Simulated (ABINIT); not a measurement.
**Sb: positron calculation (part 1 of 2)**

The run: positron calculation of Sb (P-6m2, 3 atoms in the cell). Method and program: Kohn-Sham DFT of a periodic cell, AM05, JTH PAW PBE v2.0, no spin polarisation (ABINIT 10.8.3).

The structure was built on a prototype by a generator; it need not be a known phase.

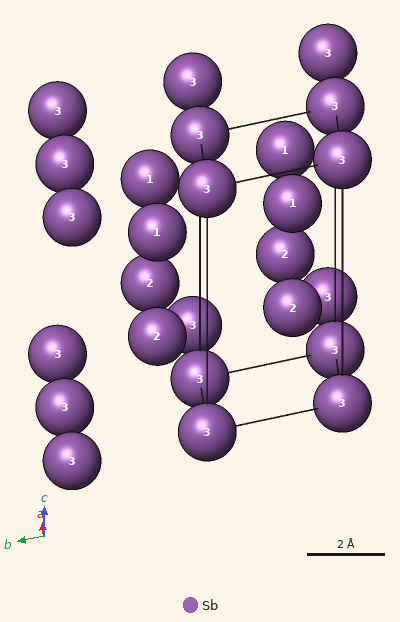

The structure as given in the input (spheres-only view of the cell of the calculation, repeated 2 × 2 × 1, seen at an oblique angle; atoms are numbered from 1 in the order of the input).

### Input file
```
# Datasets
ndtset 2

# Pseudopotentials
pp_dirpath "./"
pseudos "Sb.GGA_PBE-JTH.xml"

# Structure
acell 4.18479 4.1847973069 6.73414 Angstrom
rprim
     1.0000000000     0.0000000000     0.0000000000
    -0.5000003218     0.8660252180     0.0000000000
     0.0000000000     0.0000000000     1.0000000000
ntypat 1
znucl 51
natom 3
typat 1 1 1
xred
   0.6666700000   0.3333300000   0.7138700000
   0.6666700000   0.3333300000   0.2861300000
            0.0            0.0            0.0

# Plane-wave basis
ecut 13.0
pawecutdg 26.0

# Exchange and correlation
ixc -120135

# SCF cycle
nstep 80
diemac 2.0
npulayit 4

# Output
iomode 3
prteig 0
prtebands 0
prtwf 0

# Dataset 1: electrons
kptopt1 1
ngkpt1 5 5 3
nshiftk1 1
shiftk1 0.0 0.0 0.0
nband1 27
occopt1 3
tsmear1 0.05 eV
tolvrs1 1.0e-10
prtden1 1

# Dataset 2: positron in the electrons' density
positron2 1
ixcpositron2 11
getden2 1
kptopt2 0
nkpt2 1
kpt2 0.0 0.0 0.0
nband2 1
occopt2 2
occ2 1.0
posocc2 1.0
toldfe2 1.0e-7
nline2 10
nnsclo2 2
optforces2 0
optstress2 0
prtden2 0
```

Launch command:
```bash
abinit run.abi > log 2>&1
```

### Log
```
.Version 10.8.3 of ABINIT
 DATASET    1 : space group P-6 m 2 (#187); Bravais hP (primitive hexag.)
================================================================================
 Values of the parameters that define the memory need for DATASET  1.
     intxc =       0    ionmov =       0      iscf =      17    lmnmax =      18
     lnmax =       6     mgfft =      45  mpssoang =       3    mqgrid =    3001
     natom =       3  nloc_mem =       2    nspden =       1   nspinor =       1
    nsppol =       1      nsym =      12    n1xccc =       1    ntypat =       1
    occopt =       3   xclevel =       2
       mpw =        1557          nfft =       32805          nkpt =          10
 PAW method is used; the additional fine FFT grid is defined by:
   mgfftf=        60    nfftf =     96000
================================================================================
================================================================================

 DATASET    2 : space group P-6 m 2 (#187); Bravais hP (primitive hexag.)
================================================================================
 Values of the parameters that define the memory need for DATASET  2.
     intxc =       0    ionmov =       0      iscf =      17    lmnmax =      18
     lnmax =       6     mgfft =      45  mpssoang =       3    mqgrid =    3001
     natom =       3  nloc_mem =       2    nspden =       1   nspinor =       1
    nsppol =       1      nsym =      12    n1xccc =       1    ntypat =       1
    occopt =       2   xclevel =       2
       mpw =         773          nfft =       32805          nkpt =           1
 PAW method is used; the additional fine FFT grid is defined by:
   mgfftf=        60    nfftf =     96000
================================================================================
================================================================================

--------------------------------------------------------------------------------
------------- Echo of variables that govern the present computation ------------
--------------------------------------------------------------------------------
 -outvars: echo values of preprocessed input variables --------
            acell      7.9081138985E+00  7.9081138985E+00  1.2725680294E+01 Bohr
              amu      1.21753000E+02
           diemac      2.00000000E+00
             ecut      1.30000000E+01 Hartree
           getden1          0
           getden2          1
              ixc     -120135
      ixcpositron1          1
      ixcpositron2         11
           jdtset        1    2
           kptopt1          1
           kptopt2          0
         kptrlatt        5    0    0      0    5    0      0    0    3
          kptrlen1     3.81770409E+01
          kptrlen2     3.00000000E+01
            natom           3
            nband1         27
            nband2          1
           ndtset           2
            ngfft          27      27      45
          ngfftdg          40      40      60
             nkpt1         10
             nkpt2          1
            nline1          4
            nline2         10
           nnsclo1          0
           nnsclo2          2
         npulayit           4
            nstep          80
             nsym          12
           ntypat           1
           occopt1          3
           occopt2          2
        optforces1          2
        optforces2          0
        optstress1          1
        optstress2          0
        pawecutdg      2.60000000E+01 Hartree
         positron1          0
         positron2          1
           prtden1          1
           prtden2          0
        prtebands           0
           prteig           0
            prtwf           0
            rprim      1.0000000000E+00  0.0000000000E+00  0.0000000000E+00
                      -5.0000000000E-01  8.6602540378E-01  0.0000000000E+00
                       0.0000000000E+00  0.0000000000E+00  1.0000000000E+00
           shiftk1     0.00000000E+00  0.00000000E+00  0.00000000E+00
           shiftk2     5.00000000E-01  5.00000000E-01  5.00000000E-01
          spgroup         187
           toldfe1     0.00000000E+00 Hartree
           toldfe2     1.00000000E-07 Hartree
           tolvrs1     1.00000000E-10
           tolvrs2     0.00000000E+00
           tsmear1     1.83746611E-03 Hartree
           tsmear2     1.00000000E-02 Hartree
            typat      1  1  1
           useylm           1
           xangst      2.0923968267E+00  1.2080458712E+00  4.8073005218E+00
                       2.0923968267E+00  1.2080458712E+00  1.9268394782E+00
                       3.0974463125E-16  0.0000000000E+00  0.0000000000E+00
            xcart      3.9540569492E+00  2.2828758440E+00  9.0844813911E+00
                       3.9540569492E+00  2.2828758440E+00  3.6411989024E+00
                       5.8533252204E-16  0.0000000000E+00  0.0000000000E+00
             xred      6.6666666667E-01  3.3333333333E-01  7.1387000000E-01
                       6.6666666667E-01  3.3333333333E-01  2.8613000000E-01
                       7.4016703546E-17  0.0000000000E+00  0.0000000000E+00
            znucl       51.00000

================================================================================

 chkinp: Checking input parameters for consistency, jdtset=   1.

 chkinp: Checking input parameters for consistency, jdtset=   2.

================================================================================
== DATASET  1 ==================================================================

--- !DatasetInfo
iteration_state: {dtset: 1, }
dimensions: {natom: 3, nkpt: 10, mband: 27, nsppol: 1, nspinor: 1, nspden: 1, mpw: 1557, }
cutoff_energies: {ecut:  13.0, pawecutdg:  26.0, }
electrons: {nelect:   4.50000000E+01, charge:   0.00000000E+00, occopt:   3.00000000E+00, tsmear:   1.83746611E-03, }
meta: {optdriver: 0, ionmov: 0, optcell: 0, iscf: 17, paral_kgb: 0, }
...

 Real(R)+Recip(G) space primitive vectors, cartesian coordinates (Bohr,Bohr^-1):
 R(1)=  7.9081139  0.0000000  0.0000000  G(1)=  0.1264524  0.0730073  0.0000000
 R(2)= -3.9540569  6.8486275  0.0000000  G(2)=  0.0000000  0.1460147  0.0000000
 R(3)=  0.0000000  0.0000000 12.7256803  G(3)=  0.0000000  0.0000000  0.0785813
 Unit cell volume ucvol=  6.8921937E+02 bohr^3
 Angles (23,13,12)=  9.00000000E+01  9.00000000E+01  1.20000000E+02 degrees

 Coarse grid specifications (used for wave-functions):

 getcut: wavevector=  0.0000  0.0000  0.0000  ngfft=  27  27  45
         ecut(hartree)=     13.000   => boxcut(ratio)=   2.02764

 Fine grid specifications (used for densities):

 getcut: wavevector=  0.0000  0.0000  0.0000  ngfft=  40  40  60
         ecut(hartree)=     26.000   => boxcut(ratio)=   2.05409

--- Pseudopotential description ------------------------------------------------
- pspini: atom type   1  psp file is ./Sb.GGA_PBE-JTH.xml
 Pseudopotential format is: paw10
 basis_size (lnmax)=  6 (lmn_size= 18), orbitals=   0   0   1   1   2   2
 Spheres core radius: rc_sph= 2.40089151
 Shapefunction is BESSEL type: shapef(r,l)=aa(1,l)*jl(q(1,l)*r)+aa(2,l)*jl(q(2,l)*r)
 Radius for shape functions =  2.00542650
 Compensation charge density is not taken into account in XC energy/potential

   3.45388011E+03                                ecore*ucvol(ha*bohr**3)
--------------------------------------------------------------------------------

================================================================================

--- !BeginCycle
iteration_state: {dtset: 1, }
solver: {iscf: 17, nstep: 80, nline: 4, wfoptalg: 10, }
tolerances: {tolvrs: 1.00E-10, }
...

     iter   Etot(hartree)      deltaE(h)  residm     nres2
 ETOT  1  -247.07111232767    -2.471E+02 4.873E-01 3.654E-01
 ETOT  2  -247.78396654666    -7.129E-01 1.461E-02 1.209E-01
 ETOT  3  -247.78325045267     7.161E-04 7.697E-03 2.559E-02
 ETOT  4  -247.78345360762    -2.032E-04 3.825E-03 1.349E-02
 ETOT  5  -247.78313604152     3.176E-04 1.322E-04 2.874E-04
 ETOT  6  -247.78317714868    -4.111E-05 3.178E-05 4.164E-04
 ETOT  7  -247.78317640989     7.388E-07 2.880E-05 1.407E-04
 ETOT  8  -247.78317652380    -1.139E-07 3.208E-05 4.438E-05
 ETOT  9  -247.78317610780     4.160E-07 2.101E-05 3.875E-06
 ETOT 10  -247.78317617101    -6.321E-08 2.267E-05 5.275E-07
 ETOT 11  -247.78317617329    -2.287E-09 2.027E-05 2.058E-07
 ETOT 12  -247.78317617385    -5.610E-10 2.046E-05 8.749E-09
 ETOT 13  -247.78317617439    -5.356E-10 1.972E-05 3.552E-09
 ETOT 14  -247.78317617443    -4.400E-11 1.995E-05 5.719E-10
 ETOT 15  -247.78317617444    -9.209E-12 1.851E-05 1.277E-10
 ETOT 16  -247.78317617444     2.927E-12 1.886E-05 1.507E-11

 At SCF step   16       nres2   =  1.51E-11 < tolvrs=  1.00E-10 =>converged.

 Cartesian components of stress tensor (hartree/bohr^3)
  sigma(1 1)=  7.11370831E-05  sigma(3 2)=  0.00000000E+00
  sigma(2 2)=  7.11370831E-05  sigma(3 1)=  0.00000000E+00
  sigma(3 3)=  8.07345125E-05  sigma(2 1)=  0.00000000E+00

--- !ResultsGS
iteration_state: {dtset: 1, }
comment   : Summary of ground state results
lattice_vectors:
- [  7.9081139,   0.0000000,   0.0000000, ]
- [ -3.9540569,   6.8486275,   0.0000000, ]
- [  0.0000000,   0.0000000,  12.7256803, ]
lattice_lengths: [   7.90811,    7.90811,   12.72568, ]
lattice_angles: [ 90.000,  90.000, 120.000, ] # degrees, (23, 13, 12)
lattice_volume:   6.8921937E+02
convergence: {deltae:  2.927E-12, res2:  1.507E-11, residm:  1.886E-05, diffor: null, }
etotal    :  -2.47783176E+02
entropy   :   0.00000000E+00
fermie    :   1.93306380E-01
cartesian_stress_tensor: # hartree/bohr^3
- [  7.11370831E-05,   0.00000000E+00,   0.00000000E+00, ]
- [  0.00000000E+00,   7.11370831E-05,   0.00000000E+00, ]
- [  0.00000000E+00,   0.00000000E+00,   8.07345125E-05, ]
pressure_GPa:  -2.1870E+00
xred      :
- [  6.6667E-01,   3.3333E-01,   7.1387E-01, Sb]
- [  6.6667E-01,   3.3333E-01,   2.8613E-01, Sb]
- [  7.4017E-17,   0.0000E+00,   0.0000E+00, Sb]
cartesian_forces: # hartree/bohr
- [  1.77339301E-31,  -1.33102961E-30,   4.94175454E-03, ]
- [  7.09357202E-31,  -4.09547572E-31,  -4.94175454E-03, ]
- [ -8.86696503E-31,   1.74057718E-30,  -0.00000000E+00, ]
force_length_stats: {min:   1.95341742E-30, max:   4.94175454E-03, mean:   3.29450303E-03, }
...

 Integrated electronic density in atomic spheres:
 ------------------------------------------------
 Atom  Sphere_radius  Integrated_density
    1        2.40089         12.40325719
    2        2.40089         12.40325719
    3        2.40089         12.38241005

================================================================================

 ----iterations are completed or convergence reached----

 Mean square residual over all n,k,spin=   10.472E-08; max=  18.855E-06
 reduced coordinates (array xred) for    3 atoms
       0.666666666667      0.333333333333      0.713870000000
       0.666666666667      0.333333333333      0.286130000000
       0.000000000000      0.000000000000      0.000000000000
 rms dE/dt=  2.9645E-02; max dE/dt=  6.2887E-02; dE/dt below (all hartree)
    1       0.000000000000      0.000000000000     -0.062887188356
    2      -0.000000000000      0.000000000000      0.062887188356
    3       0.000000000000     -0.000000000000      0.000000000000

 cartesian coordinates (angstrom) at end:
    1      2.09239682673130     1.20804587116484     4.80730052180000
    2      2.09239682673130     1.20804587116484     1.92683947820000
    3      0.00000000000000     0.00000000000000     0.00000000000000
```

Timing: the ABINIT run behind this (3 atoms in its input) needed 20 s of wall time on one thread of Arm Neoverse V2. The host was shared, so the time is rough.
